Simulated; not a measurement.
# What other settings do to the phonons of Ti2CF2 monolayer

Wanted: the effect of changed and faulty phonon settings on Ti2CF2 monolayer.

Method: DFT PBE, scalar-relativistic, plane waves, PAW; PAW set soft_1.

### Step 1. Starting point

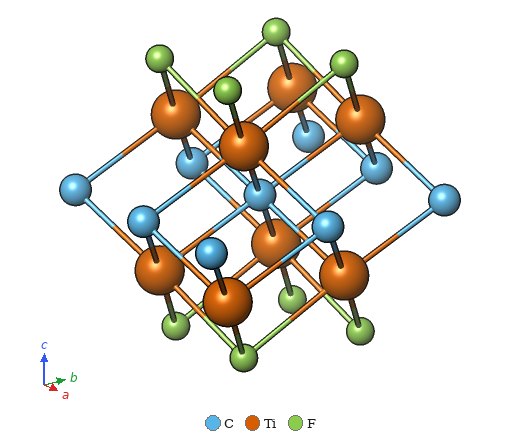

The starting structure, seen slightly off an axis (carbon blue, titanium orange, fluorine green). 2×2×1 cells are drawn. Some periodic images of atoms are drawn too.

The cell holds 5 atoms: 1 C, 2 Ti and 2 F. Its edges and angles: a = 3.055 Å, b = 3.055 Å, c = 33.200 Å, α = 90.0°, β = 90.0°, γ = 120.0°. Vacuum lies along c.

### Step 2. Linear response at the zone centre

The cell comes from relaxations at this level that are not shown. The zone centre comes first: it holds the modes that light can see, as far as symmetry allows. No field response is asked, since the mesh shows no gap.

Contents of input.yaml:

```yaml
crystal:
  lattice:
    - [3.0549455657, 0.0, 0.0]
    - [-1.5274727829, 2.6456604671, 0.0]
    - [0.0, 0.0, 33.2]
  atoms:
    - { symbol: C, position: [0.0, 0.0, 0.3012048193] }
    - { symbol: Ti, position: [0.3333333333, 0.6666666667, 0.3354273938] }
    - { symbol: Ti, position: [0.6666666667, 0.3333333333, 0.2669822448] }
    - { symbol: F, position: [0.6666666667, 0.3333333333, 0.3731657127] }
    - { symbol: F, position: [0.3333333333, 0.6666666667, 0.2292439259] }
  periodic: [true, true, false]
kpoints:
  mp_grid: { grid: [18, 18, 1] }
hamiltonian:
  xc: pbe
  pseudopotentials: { kind: paw, paw: { folder: soft_1 } }
scf:
  occupations: { method: methfessel_paxton, width: 0.2 }
output:
  eigenvalues: true
phonons:
  method: dfpt
```

On the command line:

```
> dft run input.yaml --threads 4 --pin off --max-ram 16384MiB --backend cpu --events-out ev --progress --plain --runs-dir out
```

Numbers of over 12 decimals in the logs are rounded to 6 here.

The log of the run:

```text
Warning: crystal.symmetry: narrowed to the stabiliser of the run's FFT grids — unitary ops 12 → 6. A phonons.method: dfpt run fills in the rows of the dynamical matrix that it does not solve by its symmetry operations, which is exact only for operations that map its FFT grids onto themselves: filled in by any other, the frequencies could depend on the order in which like atoms are typed, or, by more than the grids' own error, on where the crystal sits among the grids' points. Excluded: 6 operations. The run can therefore solve more perturbations, solve them on more k-points, or both, and cost more. [rest of the remark cut]
Engine: dft, aarch64-unknown-linux-gnu
Pseudopotentials: kind: paw
Pseudopotential: C, paw, valence charge 4, recommended cutoff 420 eV (normal), soft_1/C.paw
Pseudopotential: Ti, paw, valence charge 12, recommended cutoff 420 eV (normal), soft_1/Ti.paw
Pseudopotential: F, paw, valence charge 7, recommended cutoff 420 eV (normal), soft_1/F.paw
Functional definition: PBE
  parameter kappa = 0.804
  parameter beta = 0.066725
  exchange = pbe_x(kappa = kappa, mu = beta*pi^2/3)
  correlation = pbe_c(beta = beta)
Crystal: 5 atoms, lattice volume = 268.334 Å³
Basis set: ecut = 420 eV, 5235 PW (Γ), exchange–correlation on 48×48×450 points (8 copies of the dense FFT grid, shifted against one another)
Bands: 26, of which v1, the nominal top of the filled ones, is band 21 counted from 1 (20 counted from 0)
Symmetry: 12 space group operations
k-points: 91 of 324 (irreducible under 2 space group operations, time reversal used)
Non-local potential: C, projectors of the file, l = 0: 2, l = 1: 2, l = 2: 1
Non-local potential: Ti, projectors of the file, l = 0: 3, l = 1: 2, l = 2: 3, l = 3: 1
Non-local potential: F, projectors of the file, l = 0: 2, l = 1: 2, l = 2: 1
PAW form: soft (Blöchl's): semilocal exchange-correlation on the pseudo side does not see the compensation charge
PAW one-centre angular grid: C, 110 points (default); XC on 64 Gauss nodes
PAW one-centre angular grid: Ti, 590 points (default); XC on 64 Gauss nodes
PAW one-centre angular grid: F, 110 points (default); XC on 64 Gauss nodes
Initial density: superposition of atomic densities (neutral atoms: chi_scale 0, normalization atom)
Initial wavefunctions: pseudopotential atomic-orbital guess
Functional: x = pbe(κ = 0.804, μ = 0.219515), c = pbe(β = 0.066725)
SCF iter   1: F=—  HF=-6878.040468 eV  |F-HF|=—  |Δ(HF+E_count)|=         —  Δρ=7.30e-2  dr2=2.27e1  ethr=3.10e-3  ⟨swp⟩=9.7  Hψ=16007  notcnv=0
preconditioner: auto → LDOS  [metal: Δε(μ)=0.027 eV  Ē_g=8.847 eV  σ=0.200 eV  W_gap=0.11  n_scr=20 (ndim 8)  ℏωp=10.6 eV  f_vac=0.766  D(μ)=1.76/eV (n_scr^D=10)  β→1.0]
SCF iter   2: F=—  HF=-6878.761416 eV  |F-HF|=—  |Δ(HF+E_count)|=   7.21e-1  S|Δr|=    0.00e0  Δρ=9.76e-2  dr2=3.08e1  ethr=3.10e-3  ⟨swp⟩=6.3  Hψ=8061  notcnv=0  defer=35
SCF iter   3: F=—  HF=-6872.549419 eV  |F-HF|=—  |Δ(HF+E_count)|=    6.21e0  S|Δr|=    0.00e0  Δρ=1.59e-2  dr2=4.16e-1  ethr=3.10e-3  ⟨swp⟩=4.6  Hψ=7346  notcnv=0  defer=20
SCF iter   4: F=—  HF=-6872.496535 eV  |F-HF|=—  |Δ(HF+E_count)|=   5.29e-2  S|Δr|=    0.00e0  Δρ=4.76e-3  dr2=4.75e-2  ethr=9.91e-4  ⟨swp⟩=3.3  Hψ=5777  notcnv=0  defer=27
SCF iter   5: F=—  HF=-6872.482736 eV  |F-HF|=—  |Δ(HF+E_count)|=   1.38e-2  S|Δr|=    0.00e0  Δρ=1.79e-3  dr2=9.95e-3  ethr=1.13e-4  ⟨swp⟩=2.9  Hψ=5577  notcnv=0  defer=25
SCF iter   6: F=—  HF=-6872.480256 eV  |F-HF|=—  |Δ(HF+E_count)|=   2.48e-3  S|Δr|=    0.00e0  Δρ=3.13e-4  dr2=1.70e-4  ethr=2.37e-5  ⟨swp⟩=3.7  Hψ=5352  notcnv=0  defer=25
SCF iter   7: F=—  HF=-6872.480253 eV  |F-HF|=—  |Δ(HF+E_count)|=   3.12e-6  S|Δr|=    0.00e0  Δρ=6.54e-5  dr2=5.90e-6  ethr=4.05e-7  ⟨swp⟩=3.5  Hψ=5225  notcnv=0  defer=25
SCF iter   8: F=—  HF=-6872.480259 eV  |F-HF|=—  |Δ(HF+E_count)|=   6.40e-6  S|Δr|=    0.00e0  Δρ=1.83e-5  dr2=6.23e-7  ethr=1.40e-8  ⟨swp⟩=3.6  Hψ=5800  notcnv=0  defer=25
SCF iter   9: F=—  HF=-6872.480249 eV  |F-HF|=—  |Δ(HF+E_count)|=   1.03e-5  S|Δr|=    0.00e0  Δρ=8.22e-6  dr2=2.10e-7  ethr=1.48e-9  ⟨swp⟩=3.0  Hψ=4660  notcnv=0  defer=17
SCF iter  10: F=—  HF=-6872.480249 eV  |F-HF|=—  |Δ(HF+E_count)|=   1.25e-9  S|Δr|=    0.00e0  Δρ=2.43e-6  dr2=1.18e-8  ethr=5.00e-10  ⟨swp⟩=3.5  Hψ=4925  notcnv=0  defer=17
SCF iter  11: F=—  HF=-6872.480249 eV  |F-HF|=—  |Δ(HF+E_count)|=   2.16e-8  S|Δr|=    0.00e0  Δρ=4.08e-7  dr2=4.01e-10  ethr=2.82e-11  ⟨swp⟩=3.6  Hψ=5405  notcnv=0  defer=17
SCF iter  12: F=-6872.480249 eV  HF=-6872.480249 eV  |F-HF|=2.26e-10  |Δ(HF+E_count)|=   4.46e-9  S|Δr|=    0.00e0  Δρ=7.85e-8  dr2=6.49e-12  ethr=1.00e-12  ⟨swp⟩=14.1  Hψ=23785  notcnv=0
SCF 1 converged in 12 iterations: F = -6872.480249 eV  dr2 = 6.49e-12
  greatest PAW one-centre occupation: 0.999 electrons in one spin orbital (limit 2), on the Ti atom at site 2 (counted from 0), in its partial waves of l = 0
DFPT response loops at Γ: preconditioner auto → none (partly filled bands, converged f_vac=0.780); β = 0.50; Broyden in place of MSR1
SCF converged after 12 iterations
Stability not checked: this state was not tested for a lower state beside it, because cold or Methfessel-Paxton smearing, or corrected tetrahedra, fill the levels in a way that the test cannot read (fill_not_monotonic; see scf.lower_state_search)
Free energy (F): -6872.480249 eV
Harris-Foulkes:  -6872.480249 eV  (|F-HF|=2.26e-10)
Internal energy: -6872.480028 eV  (E = F + TS)
E sigma→0 (E₀):  -6872.480194 eV
Entropy (-TS):   -0.000221 eV (-0.044 meV/atom)
Fermi energy:    -4.816243 eV
--- Per-component energies (eV) ---
  E_band       = -1065.856497
  E_kinetic    = 1044.360655
  E_local      = -128568.742052  (includes V_loc(G=0)·N_el)
  E_nonlocal   = 317.886475
  E_hartree    = 63593.971973
  E_xc         = -435.561989
  E_vxc        = -549.459891  (∫ρ·V_xc dr)
  E_paw        = -2592.436625  (= ΣΔE_a)
  E_vpaw       = -497.846949  (= ΣTr[D̂ρ^β])
  E_aug_tail   = 0.001269  (compensation charges beyond the density's cutoff)
  E_ewald      = 59768.040266
  E_smearing   = -0.000221  (= −TS)
  E_closure    = -0.000000  (closes the sum)
  Σ components = -6872.480249   (vs F -6872.480249, Δ=0.00e0)
--- Band table (eV; the first three rows and the last of 91) ---
  k-point 0: bands = [... 17 lower, -8.6172, -7.4647, -7.4647, -4.8661, -4.8661, -4.5659, -3.2395, -3.2395, ... 1 higher]
  k-point 1: bands = [... 17 lower, -8.5943, -7.5797, -7.4895, -4.9171, -4.8109, -4.5376, -3.2737, -3.2354, ... 1 higher]
  k-point 2: bands = [... 17 lower, -8.5415, -7.8753, -7.5526, -5.0892, -4.6549, -4.4281, -3.3274, -3.2066, ... 1 higher]
  k-point 90: bands = [... 17 lower, -9.2913, -8.6945, -8.2878, -4.9651, -4.4221, -3.1447, -2.9089, -2.8396, ... 1 higher]
--- Phonons (Γ-DFPT): 10 representative perturbations + reference, on 91 of 324 k-points (Σ response iterations 53) ---
  ASR residual: 2.863e-5 → 0.000e0 eV/Å²; symmetrization residual: 1.061e-5 eV/Å²
  The last average, over the group as it would stand without the narrowing to the FFT grids, took up to 3.417e-6 eV/Å² of the zone centre's force constants
  ASR residual per site (eV/Å²): 2.40e-5 2.68e-5 1.73e-5 2.44e-5 2.86e-5
  Γ frequencies (cm⁻¹): 0.00 0.00 0.00 193.26 193.26 256.30 256.30 257.12 257.12 285.91 459.55 504.46 672.93 675.72 675.72
  non-analytic LO–TO correction: not included (Born effective charges unavailable; polar crystals: no LO–TO splitting at Γ)
```

Wall time 3.6 min (4 threads of Arm Neoverse V2, shared host); peak memory 2.4 GiB; 14 min of CPU time.

In the SCF lines HF is the Harris–Foulkes energy and dr2 the Hartree energy of the density residual, in eV; the loop may stop once dr2 is under the threshold and the program's other checks hold. Hψ counts applications of the Hamiltonian.

This run has no spin polarisation, although Ti can carry a moment.

This step gave:

```
gap on the k-mesh                                       : 0 eV
sum-rule residual before enforcement                    : 2.86e-5 eV/Å²
point group                                             : -3m
area per atom                                           : 1.616 Å²
highest optical mode at the zone centre (no LO-TO term) : 675.7 cm⁻¹
lowest optical zone-centre mode                         : 193.3 cm⁻¹
```

Patterns of degenerate modes are one choice out of their space. Modes at Γ, with each element's share of the kinetic energy:

```tsv
mode	frequency (cm⁻¹)	symmetry	C %	Ti %	F %
1	0.0	acoustic	8	66	26
2	0.0	acoustic	8	66	26
3	0.0	acoustic	8	66	26
4	193.3	Eg	0	36	64
5	193.3	Eg	0	36	64
6	256.3	Eg	0	64	36
7	256.3	Eg	0	64	36
8	257.1	Eu	2	24	74
9	257.1	Eu	2	24	74
10	285.9	A1g	0	43	57
11	459.6	A2u	5	22	74
12	504.5	A1g	0	57	43
13	672.9	A2u	87	13	0
14	675.7	Eu	90	10	0
15	675.7	Eu	90	10	0
```

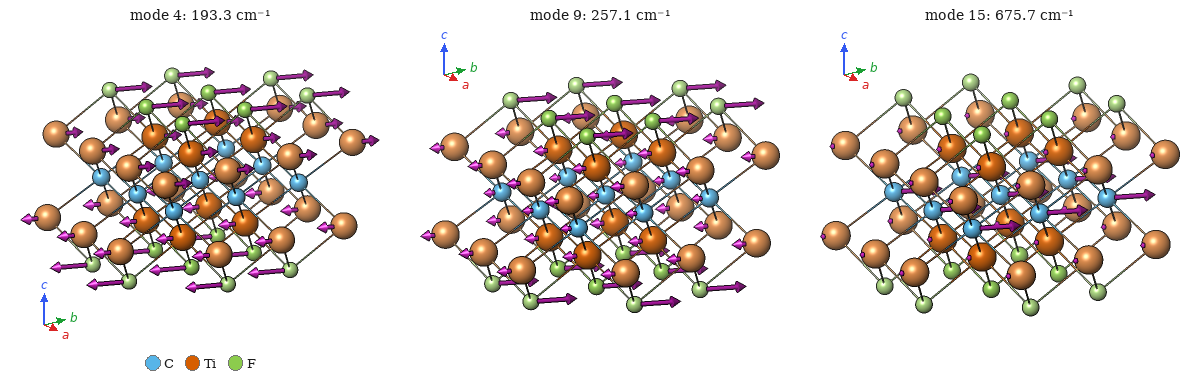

Displacement patterns of modes 4, 9 and 15 at Γ; arrows are exaggerated. 2×2×1 cells are drawn. Some periodic images of atoms are drawn too.

Before it was imposed, the acoustic sum rule was missed by 2.9e-5 eV/Å². Small misses are needed for a sound result but don't prove that mesh and cutoff are converged. The lowest optical mode is real, 193 cm⁻¹.

### Step 3. The dispersion

Stability and thermal properties need the whole zone. Linear response on a 4×4×1 q mesh gives force constants as far as a supercell of that size would.

Changes to input.yaml since step 2:

```diff
@@ -13,3 +13,3 @@
 kpoints:
-  mp_grid: { grid: [18, 18, 1] }
+  mp_grid: { grid: [20, 20, 1] }
 hamiltonian:
@@ -23 +23,10 @@
   method: dfpt
+  qmesh: [4, 4, 1]
+  temperatures: { t_max: 1000, t_step: 50 }
+  qpath:
+    path:
+      - [0.0, 0.0, 0.0]
+      - [0.5, 0.0, 0.0]
+      - [0.33333333, 0.33333333, 0.0]
+      - [0.0, 0.0, 0.0]
+    npoints: 10
```

The log of the run:

```text
[...]
Crystal: 5 atoms, lattice volume = 268.334 Å³
Basis set: ecut = 420 eV, 5235 PW (Γ), exchange–correlation on 48×48×450 points (8 copies of the dense FFT grid, shifted against one another)
Bands: 26, of which v1, the nominal top of the filled ones, is band 21 counted from 1 (20 counted from 0)
Symmetry: 12 space group operations
k-points: 44 of 400 (irreducible under 6 space group operations, time reversal used)
[...]
SCF iter   1: F=—  HF=-6878.043676 eV  |F-HF|=—  |Δ(HF+E_count)|=         —  Δρ=7.31e-2  dr2=2.27e1  ethr=3.10e-3  ⟨swp⟩=9.5  Hψ=7659  notcnv=0
[...]
SCF iter   2: F=—  HF=-6886.934405 eV  |F-HF|=—  |Δ(HF+E_count)|=    8.89e0  S|Δr|=    0.00e0  Δρ=1.38e-1  dr2=6.87e1  ethr=3.10e-3  ⟨swp⟩=8.3  Hψ=11458  notcnv=0  recentre
automatic band count: the SCF goes on with 31 bands, as 26 were too few: they end inside the smearing window of the response
SCF iter   3: F=—  HF=-6872.695001 eV  |F-HF|=—  |Δ(HF+E_count)|=    1.42e1  S|Δr|=    0.00e0  Δρ=1.54e-2  dr2=8.92e-1  ethr=3.10e-3  ⟨swp⟩=4.8  Hψ=5267  notcnv=0  defer=85
[...]
SCF iter  12: F=-6872.479005 eV  HF=-6872.479005 eV  |F-HF|=7.19e-11  |Δ(HF+E_count)|=   6.62e-9  S|Δr|=    0.00e0  Δρ=5.29e-8  dr2=5.22e-12  ethr=1.00e-12  ⟨swp⟩=27.1  Hψ=14693  notcnv=0
SCF 1 converged in 12 iterations: F = -6872.479005 eV  dr2 = 5.22e-12
[...]
phonons: the bands overlap, so this run is a metal and interpolates without the dipole-dipole term. If the crystal is really an insulator or semiconductor, its LO-TO splitting is missing
NSCF: frozen V_eff on 44 k-points
WARN: eigensolver did not converge (k=39): 1 band(s) unlocked after 3 eigensolves, warm-restarted (20 sweeps on the last) at ethr=1.20e-12 eV (storage-precision floor; scheduled 1.00e-12 eV) (lowest unlocked band 30, counted from 0; max residual 6.10e-6 eV among the unlocked bands, 6.10e-6 eV over every band; other slots of this pass that fall short are told together in one closing line; warning suppressed until the next SCF loop or pass starts)
WARN: eigensolver did not converge in 2 slots of this pass, the one above among them; of largest residual over every band (k=43): 1 band(s) unlocked (lowest unlocked band 30, counted from 0; max residual 6.48e-5 eV among the unlocked bands, 6.48e-5 eV over every band); of lowest unlocked band (k=39): band 30
[...]
DFPT response loops at q = (0, 0, 0) (fractional): preconditioner auto → none (partly filled bands, converged f_vac=0.780); β = 0.50; Broyden in place of MSR1
[...]
SCF converged after 12 iterations
[...]
Free energy (F): -6872.479005 eV
[...]
Internal energy: -6872.475492 eV  (E = F + TS)
E sigma→0 (E₀):  -6872.478127 eV
Entropy (-TS):   -0.003513 eV (-0.703 meV/atom)
Fermi energy:    -4.806745 eV
[...]
--- Band table (eV; the first three rows and the last of 44) ---
  k-point 0: bands = [... 17 lower, -8.6168, -7.4641, -7.4641, -4.8641, -4.8641, -4.5640, -3.2373, -3.2373, ... 6 higher]
  k-point 1: bands = [... 17 lower, -8.5980, -7.5579, -7.4843, -4.9048, -4.8193, -4.5419, -3.2660, -3.2344, ... 6 higher]
  k-point 2: bands = [... 17 lower, -8.5526, -7.8059, -7.5374, -5.0439, -4.6913, -4.4547, -3.3165, -3.2129, ... 6 higher]
  k-point 43: bands = [... 17 lower, -9.2680, -9.1164, -8.2389, -4.4795, -3.9331, -3.6784, -2.8974, -2.7860, ... 6 higher]
  ° read free of the cell's end (the report's vacuum.weakly_bound_levels)
--- Phonons (Γ-DFPT): 10 representative perturbations + reference (Σ response iterations 60) ---
  ASR residual: 4.808e-5 → 0.000e0 eV/Å²; symmetrization residual: 3.308e-6 eV/Å²
[...]
ASR residual per site (eV/Å²): 4.81e-5 1.64e-5 2.23e-5 2.36e-5 3.20e-5
[...]
--- Phonons (arbitrary-q DFPT): 4 irreducible q on the 4×4×1 mesh ---
  q = [0.0000, 0.0000, 0.0000] (star 1, of the zone-centre solve; hermiticity 2.64e-7, symmetrization 4.28e-11, taken by the last average 1.64e-7): -0.00 0.00 0.00 193.05 193.05 253.23 253.23 257.49 257.49 285.63 459.39 506.41 673.68 675.74 675.74
  q = [0.0000, 0.2500, 0.0000] (star 6, 15 solved perturbations on 210 of 400 k-point pairs; hermiticity 4.26e-7, symmetrization 1.39e-10, taken by the last average 2.39e-7): 113.16 140.53 207.87 215.31 244.03 245.76 248.67 265.95 293.19 323.20 420.84 430.59 651.30 675.58 676.53
[...]
q = [0.2500, 0.2500, 0.0000] (star 6, 10 solved perturbations in 3050 linear systems a pass and spin channel, the states on 400 of 400 k-point pairs; hermiticity 4.05e-7, symmetrization 5.20e-11, taken by the last average 1.83e-7): 204.01 231.50 233.56 238.07 244.46 252.70 264.21 274.05 290.88 316.67 371.81 387.79 634.93 662.71 666.74
  sum rule: each row above includes the acoustic sum rule's correction from the zone centre's row sums; it moved no ω² by more than (1.04 cm⁻¹)²
  mesh force constants: q→R imaginary residual 3.31e-18; ASR residual 4.808e-5 → 0.000e0 eV/Å²; symmetrization residual 1.776e-14 eV/Å²
  interpolated dispersion: 31 rows × 15 modes
  density of states and harmonic sums: on the 24×24×1 q-mesh, interpolated from the force constants of a 4×4×1 supercell (no non-analytic term)
  largest difference from the sums on the solved wave vectors: F 4.54e-2 eV, S 6.02e-5 and C_V 1.48e-5 eV/K
  zero-point energy: 0.322037 eV/cell   skipped modes (ω ≤ 0): 4, of them read as no rigid motion or as one in doubt: 1 (1.042e-2 modes/cell left out, lowest -3.39 cm⁻¹)   left out of the sums: 1.04e-3 of the cell's modes: C_V's classical limit lies that fraction below 3 k_B per atom; for a crystal, a wire or a layer, F and S can be off by more, and a phonons.interpolated_qmesh denser along its periods is the remedy for the sampling
```

The job ended after 31 min (4 threads; peak memory 5.9 GiB).

This step gave:

```yaml
sum_rule_residual_before_enforcement: 4.81e-5 eV/Å²
lowest_frequency_on_the_path: 0 cm⁻¹
highest_frequency_on_the_path_or_at_a_solved_wavevector: 678.3 cm⁻¹
mean_frequency: 346.7 cm⁻¹
lowest_optical_zone_centre_mode: 193.1 cm⁻¹
lowest_mode_on_the_q_mesh_acoustic_modes_at_gamma_apart: 113.2 cm⁻¹
zero_point_energy_per_atom: 64.41 meV
heat_capacity_at_300_k: 19.56 J/(mol atoms K)
vibrational_entropy_at_300_k: 18.37 J/(mol atoms K)
edges_of_the_widest_gap_between_branches_on_path_and_mesh: 506.4, 632.1 cm⁻¹
```

Frequencies (cm⁻¹) solved at each irreducible wavevector; negative means imaginary. Frequencies by wavevector, by row:

```tsv
q in reciprocal lattice units	star	mode 1	mode 2	mode 3	mode 4	mode 13	mode 14	mode 15
0 0 0	1	0	0	0	193.1	673.7	675.7	675.7
0 0.25 0	6	113.2	140.5	207.9	215.3	651.3	675.6	676.5
0 -0.5 0	3	213.8	221.2	227.6	229.1	634.7	670.4	671.8
0.25 0.25 0	6	204	231.5	233.6	238.1	634.9	662.7	666.7
```

Symmetry leaves 4 wavevectors to solve. The lowest mode among them, the acoustic zeros apart, lies at q = (0, 0.25, 0) and is real, 113 cm⁻¹.

[end of part 1 of 2]

[Logs are printed without paths, hosts, clocks, repeated set-up lines and the standing remarks that a program may print on its own settings, such as how far it seeks lower states.]

[Hosts, paths, dates, database ids (printed as entryN), source tags and the programs' standing remarks are cut or masked in the printed files.]
